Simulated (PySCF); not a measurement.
# Run report: SiPH$_{4}$, geometry relaxation (part 1 of 2)

System: SiPH$_{4}$, multiplicity 2, SMILES [SiH2]P.
Method: HF/6-31+G*, UHF (PySCF 2.14.0).

The geometry comes from this level: GFN2-xTB.

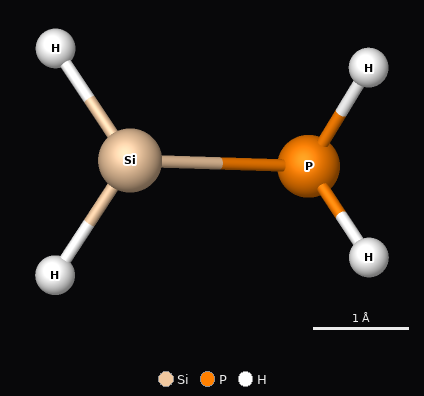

*The input geometry (ball-and-stick view, seen on its broad side).*

Bond lengths as drawn: H–P 1.38 Å, H–Si 1.47 Å and P–Si 2.22 Å.

### Input (input.py)
```python
# [SiH2]P
from pyscf import gto
from pyscf.geomopt.geometric_solver import kernel as optimise

mol = gto.M(
    atom=[
    ('Si', (0.127020, -0.986120, -0.104660)),
    ('P', (-0.338670, 1.170000, 0.142220)),
    ('H', (-0.300620, -1.724700, 1.087920)),
    ('H', (-0.579260, -1.514310, -1.276300)),
    ('H', (0.434680, 1.617150, -0.915300)),
    ('H', (0.656850, 1.437980, 1.066130)),
],
    charge=0,
    spin=1,
    max_memory=1860,
    basis='6-31+g*',
    verbose=3,
)

hf = mol.UHF()
hf.conv_tol = 1e-10
converged, mol_eq = optimise(hf, maxsteps=60, convergence_set='GAU_TIGHT')
print('converged:', converged)
print(mol_eq.tostring())

hf.reset(mol_eq)
mol = mol_eq
hf.kernel()
if not hf.converged:
    hf = hf.newton().run(hf.mo_coeff, hf.mo_occ)
energy = hf.e_tot
print('E = %.10f Eh' % energy)
```

Hardware: 1 thread of Arm Neoverse V1, 24 GiB of memory available, shared host.

Command:
```bash
OMP_NUM_THREADS=1 python input.py
```

### Output
```
#|     Arguments passed to driver run_optimizer():      |#
convergence_set           GAU_TIGHT
customengine              <pyscf.geomopt.geometric_solver.PySCFEngine object>
maxiter                   60
----------------------------------------------------------
Custom engine selected.
Bonds will be generated from interatomic distances less than 1.20 times sum of covalent radii
18 internal coordinates being used (instead of 18 Cartesians)
Internal coordinate system (atoms numbered from 1):
Distance 1-2
Distance 1-3
Distance 1-4
Distance 2-5
Distance 2-6
Angle 2-1-3
Angle 2-1-4
Angle 3-1-4
Angle 1-2-5
Angle 1-2-6
Angle 5-2-6
Dihedral 3-1-2-5
Dihedral 3-1-2-6
Dihedral 4-1-2-5
Dihedral 4-1-2-6
Translation-X 1-6
Translation-Y 1-6
Translation-Z 1-6
Rotation-A 1-6
Rotation-B 1-6
Rotation-C 1-6
<class 'geometric.internal.Distance'> : 5
<class 'geometric.internal.Angle'> : 6
<class 'geometric.internal.Dihedral'> : 4
<class 'geometric.internal.TranslationX'> : 1
<class 'geometric.internal.TranslationY'> : 1
<class 'geometric.internal.TranslationZ'> : 1
<class 'geometric.internal.RotationA'> : 1
<class 'geometric.internal.RotationB'> : 1
<class 'geometric.internal.RotationC'> : 1
> ===== Optimization Info: ====
> Job type: Energy minimization
> Maximum number of optimization cycles: 60
> Initial / maximum trust radius (Angstrom): 0.100 / 0.300
> Convergence Criteria:
> Will converge when all 5 criteria are reached:
>  |Delta-E| < 1.00e-06
>  RMS-Grad  < 1.00e-05
>  Max-Grad  < 1.50e-05
>  RMS-Disp  < 4.00e-05
>  Max-Disp  < 6.00e-05
> === End Optimization Info ===

Geometry optimization cycle 1
Cartesian coordinates (Angstrom)
 Atom        New coordinates             dX        dY        dZ
  Si   0.127020  -0.986120  -0.104660    0.000000  0.000000  0.000000
   P  -0.338670   1.170000   0.142220    0.000000  0.000000 -0.000000
   H  -0.300620  -1.724700   1.087920    0.000000  0.000000  0.000000
   H  -0.579260  -1.514310  -1.276300    0.000000  0.000000  0.000000
   H   0.434680   1.617150  -0.915300    0.000000  0.000000  0.000000
   H   0.656850   1.437980   1.066130    0.000000  0.000000  0.000000

WARN: Mole.unit (angstrom) is changed to Bohr

WARN: HOMO -0.11103096737742 >= LUMO -0.11103096737742

converged SCF energy = -631.91657267325  <S^2> = 0.75669014  2S+1 = 2.006679
--------------- UHF_Scanner gradients ---------------
         x                y                z
0 Si    -0.0047429801     0.0098602139     0.0014299085
1 P     0.0069735566    -0.0075849406    -0.0014883580
2 H     0.0012498478     0.0022697443    -0.0038648756
3 H     0.0021369807     0.0015972549     0.0038218638
4 H    -0.0016574932    -0.0040089941     0.0102828299
5 H    -0.0039599119    -0.0021332785    -0.0101813686
----------------------------------------------
cycle 1: E = -631.916572673  dE = -631.917  norm(grad) = 0.0228466
Step    0 : Gradient = 9.327e-03/1.116e-02 (rms/max) Energy = -631.9165726733
Hessian Eigenvalues: 2.30000e-02 5.00000e-02 5.00000e-02 ... 1.84262e-01 2.31680e-01 2.31709e-01

Geometry optimization cycle 2
Cartesian coordinates (Angstrom)
 Atom        New coordinates             dX        dY        dZ
  Si   0.128393  -1.017845  -0.107537    0.001373 -0.031725 -0.002877
   P  -0.312884   1.184732   0.140763    0.025786  0.014732 -0.001457
   H  -0.310669  -1.754624   1.098430   -0.010049 -0.029924  0.010510
   H  -0.591395  -1.542149  -1.289477   -0.012135 -0.027839 -0.013177
   H   0.426565   1.658962  -0.958748   -0.008115  0.041812 -0.043448
   H   0.659989   1.470924   1.116579    0.003139  0.032944  0.050449
converged SCF energy = -631.91803479134  <S^2> = 0.75713531  2S+1 = 2.0071226
--------------- UHF_Scanner gradients ---------------
         x                y                z
0 Si    -0.0008871202     0.0027384569     0.0003481976
1 P    -0.0012300032    -0.0019418002    -0.0000521046
2 H     0.0001388301    -0.0009906232     0.0005312498
3 H    -0.0000221638    -0.0008781365    -0.0007071898
4 H     0.0007944775     0.0007097945    -0.0019419664
5 H     0.0012059796     0.0003623086     0.0018218134
----------------------------------------------
cycle 2: E = -631.918034791  dE = -0.00146212  norm(grad) = 0.00510481
Step    1 : Displace = 4.368e-02/6.084e-02 (rms/max) Trust = 1.000e-01 (=) Grad = 2.084e-03/2.900e-03 (rms/max) E (change) = -631.9180347913 (-1.462e-03) Quality = 0.906
Hessian Eigenvalues: 2.29997e-02 5.00000e-02 5.00000e-02 ... 1.87640e-01 2.31694e-01 2.59155e-01

Geometry optimization cycle 3
Cartesian coordinates (Angstrom)
 Atom        New coordinates             dX        dY        dZ
  Si   0.137507  -1.023465  -0.109035    0.009114 -0.005620 -0.001498
   P  -0.313104   1.181018   0.140604   -0.000221 -0.003714 -0.000160
   H  -0.313757  -1.748363   1.097167   -0.003088  0.006261 -0.001263
   H  -0.593540  -1.536239  -1.286598   -0.002145  0.005909  0.002879
   H   0.425037   1.657076  -0.953868   -0.001528 -0.001886  0.004880
   H   0.657856   1.469973   1.111740   -0.002132 -0.000951 -0.004838
converged SCF energy = -631.918089431335  <S^2> = 0.75710062  2S+1 = 2.0070881
--------------- UHF_Scanner gradients ---------------
         x                y                z
0 Si     0.0001965689     0.0003863773     0.0000057747
1 P    -0.0002269456    -0.0000277042     0.0000140874
2 H    -0.0000731794    -0.0000752008    -0.0000704327
3 H    -0.0000684529    -0.0000900770     0.0000783104
4 H     0.0000625010    -0.0000725884    -0.0002698050
5 H     0.0001095080    -0.0001208069     0.0002420650
----------------------------------------------
cycle 3: E = -631.918089431  dE = -5.464e-05  norm(grad) = 0.000665196
Step    2 : Displace = 6.922e-03/1.081e-02 (rms/max) Trust = 1.414e-01 (+) Grad = 2.716e-04/4.335e-04 (rms/max) E (change) = -631.9180894313 (-5.464e-05) Quality = 1.061
Hessian Eigenvalues: 2.29919e-02 5.00000e-02 5.00000e-02 ... 1.90264e-01 2.31694e-01 2.50021e-01

Geometry optimization cycle 4
Cartesian coordinates (Angstrom)
 Atom        New coordinates             dX        dY        dZ
  Si   0.137006  -1.025331  -0.109041   -0.000501 -0.001866 -0.000006
   P  -0.312517   1.180235   0.140604    0.000587 -0.000783 -0.000000
   H  -0.314108  -1.748936   1.097939   -0.000352 -0.000573  0.000772
   H  -0.593602  -1.536565  -1.287486   -0.000062 -0.000326 -0.000888
   H   0.425113   1.658688  -0.952381    0.000075  0.001612  0.001487
   H   0.658108   1.471908   1.110376    0.000252  0.001935 -0.001364
converged SCF energy = -631.918091244234  <S^2> = 0.75710844  2S+1 = 2.0070959
--------------- UHF_Scanner gradients ---------------
         x                y                z
0 Si     0.0000079049     0.0000325560    -0.0000050201
1 P     0.0000289890     0.0000682263    -0.0000056372
2 H    -0.0000034264    -0.0000386112    -0.0000153881
3 H    -0.0000099432    -0.0000441616     0.0000163565
4 H     0.0000007961    -0.0000138398     0.0000777370
5 H    -0.0000243204    -0.0000041697    -0.0000680482
----------------------------------------------
cycle 4: E = -631.918091244  dE = -1.8129e-06  norm(grad) = 0.000149014
Step    3 : Displace = 1.689e-03/2.381e-03 (rms/max) Trust = 2.000e-01 (+) Grad = 6.083e-05/7.896e-05 (rms/max) E (change) = -631.9180912442 (-1.813e-06) Quality = 0.958
Hessian Eigenvalues: 2.27949e-02 5.00000e-02 5.00000e-02 ... 2.01925e-01 2.31694e-01 2.60575e-01

Geometry optimization cycle 5
Cartesian coordinates (Angstrom)
 Atom        New coordinates             dX        dY        dZ
  Si   0.137208  -1.025569  -0.108994    0.000202 -0.000239  0.000047
   P  -0.312387   1.179893   0.140674    0.000130 -0.000342  0.000070
   H  -0.314299  -1.748601   1.098154   -0.000191  0.000335  0.000215
   H  -0.593452  -1.536072  -1.287695    0.000150  0.000493 -0.000209
   H   0.424739   1.658540  -0.952705   -0.000374 -0.000149 -0.000324
   H   0.658191   1.471810   1.110576    0.000083 -0.000098  0.000200
converged SCF energy = -631.918091370569  <S^2> = 0.75710875  2S+1 = 2.0070962
--------------- UHF_Scanner gradients ---------------
         x                y                z
0 Si     0.0000126295    -0.0000125056    -0.0000093751
1 P    -0.0000080015     0.0000340297    -0.0000036318
2 H     0.0000006888    -0.0000045190    -0.0000040805
3 H    -0.0000067374    -0.0000089623     0.0000099910
4 H     0.0000059891    -0.0000032657     0.0000158569
5 H    -0.0000045686    -0.0000047772    -0.0000087605
----------------------------------------------
cycle 5: E = -631.918091371  dE = -1.26334e-07  norm(grad) = 4.81718e-05
Step    4 : Displace = 4.215e-04/5.570e-04 (rms/max) Trust = 2.828e-01 (+) Grad = 1.967e-05/3.515e-05 (rms/max) E (change) = -631.9180913706 (-1.263e-07) Quality = 1.246
Hessian Eigenvalues: 1.98473e-02 5.00000e-02 5.00000e-02 ... 2.04601e-01 2.31694e-01 2.57996e-01

Geometry optimization cycle 6
Cartesian coordinates (Angstrom)
 Atom        New coordinates             dX        dY        dZ
  Si   0.137226  -1.025637  -0.108880    0.000017 -0.000067  0.000114
   P  -0.312305   1.179732   0.140798    0.000083 -0.000161  0.000124
   H  -0.314524  -1.748562   1.098241   -0.000225  0.000039  0.000087
   H  -0.593211  -1.535834  -1.287853    0.000241  0.000238 -0.000158
   H   0.424422   1.658446  -0.952855   -0.000317 -0.000093 -0.000150
   H   0.658391   1.471854   1.110559    0.000200  0.000043 -0.000017
converged SCF energy = -631.918091392189  <S^2> = 0.75710931  2S+1 = 2.0070967
--------------- UHF_Scanner gradients ---------------
         x                y                z
0 Si    -0.0000002945    -0.0000071752    -0.0000068673
1 P    -0.0000056725     0.0000022793    -0.0000057819
2 H     0.0000049463     0.0000039810     0.0000039844
3 H    -0.0000029573     0.0000008158     0.0000019850
4 H     0.0000048701     0.0000022620    -0.0000010352
5 H    -0.0000008920    -0.0000021630     0.0000077150
----------------------------------------------
cycle 6: E = -631.918091392  dE = -2.16201e-08  norm(grad) = 1.8275e-05
Step    5 : Displace = 2.705e-04/3.757e-04 (rms/max) Trust = 3.000e-01 (+) Grad = 7.461e-06/9.936e-06 (rms/max) E (change) = -631.9180913922 (-2.162e-08) Quality = 1.304
Hessian Eigenvalues: 9.95626e-03 4.99997e-02 5.00000e-02 ... 2.10686e-01 2.31695e-01 2.74343e-01

Geometry optimization cycle 7
Cartesian coordinates (Angstrom)
 Atom        New coordinates             dX        dY        dZ
  Si   0.137246  -1.025666  -0.108727    0.000020 -0.000029  0.000153
   P  -0.312252   1.179651   0.140973    0.000052 -0.000081  0.000175
   H  -0.314831  -1.748638   1.098242   -0.000308 -0.000076  0.000001
   H  -0.592910  -1.535657  -1.287963    0.000301  0.000177 -0.000110
   H   0.424072   1.658349  -0.952964   -0.000350 -0.000098 -0.000109
   H   0.658676   1.471961   1.110449    0.000284  0.000107 -0.000110
converged SCF energy = -631.918091404919  <S^2> = 0.75710972  2S+1 = 2.0070971
--------------- UHF_Scanner gradients ---------------
         x                y                z
0 Si    -0.0000064154    -0.0000002030    -0.0000047275
1 P    -0.0000002561    -0.0000133282    -0.0000065680
2 H     0.0000058392     0.0000063623     0.0000059732
3 H    -0.0000011130     0.0000038678    -0.0000006841
4 H     0.0000028489     0.0000039763    -0.0000050933
5 H    -0.0000009037    -0.0000006752     0.0000110997
----------------------------------------------
cycle 7: E = -631.918091405  dE = -1.27299e-08  norm(grad) = 2.42004e-05
Step    6 : Displace = 3.020e-04/3.750e-04 (rms/max) Trust = 3.000e-01 (=) Grad = 9.880e-06/1.486e-05 (rms/max) E (change) = -631.9180914049 (-1.273e-08) Quality = 1.629
Hessian Eigenvalues: 2.98626e-03 4.99991e-02 5.00000e-02 ... 2.20197e-01 2.31694e-01 2.80310e-01

Geometry optimization cycle 8
Cartesian coordinates (Angstrom)
 Atom        New coordinates             dX        dY        dZ
  Si   0.137302  -1.025709  -0.108314    0.000056 -0.000043  0.000413
   P  -0.312165   1.179549   0.141452    0.000087 -0.000102  0.000480
   H  -0.315663  -1.748938   1.098166   -0.000832 -0.000301 -0.000076
   H  -0.592116  -1.535278  -1.288191    0.000794  0.000379 -0.000229
   H   0.423185   1.658097  -0.953203   -0.000887 -0.000252 -0.000239
   H   0.659458   1.472279   1.110100    0.000783  0.000318 -0.000349
converged SCF energy = -631.918091427822  <S^2> = 0.75711035  2S+1 = 2.0070978
--------------- UHF_Scanner gradients ---------------
         x                y                z
0 Si    -0.0000110779     0.0000101994    -0.0000007835
1 P     0.0000082421    -0.0000286105    -0.0000058678
2 H     0.0000045591     0.0000066158     0.0000060810
3 H     0.0000008031     0.0000055502    -0.0000030676
4 H    -0.0000009928     0.0000047903    -0.0000069728
5 H    -0.0000015336     0.0000014548     0.0000106106
----------------------------------------------
cycle 8: E = -631.918091428  dE = -2.29029e-08  norm(grad) = 3.84745e-05
Step    7 : Displace = 7.936e-04/9.400e-04 (rms/max) Trust = 3.000e-01 (=) Grad = 1.571e-05/3.035e-05 (rms/max) E (change) = -631.9180914278 (-2.290e-08) Quality = 1.369
Hessian Eigenvalues: 1.96068e-03 4.99993e-02 5.00000e-02 ... 2.18879e-01 2.31694e-01 2.72412e-01
```

Cost: the PySCF run behind this (6 atoms in its input) took 29 s of wall time on one thread of Arm Neoverse V1. The machine was shared with other jobs.
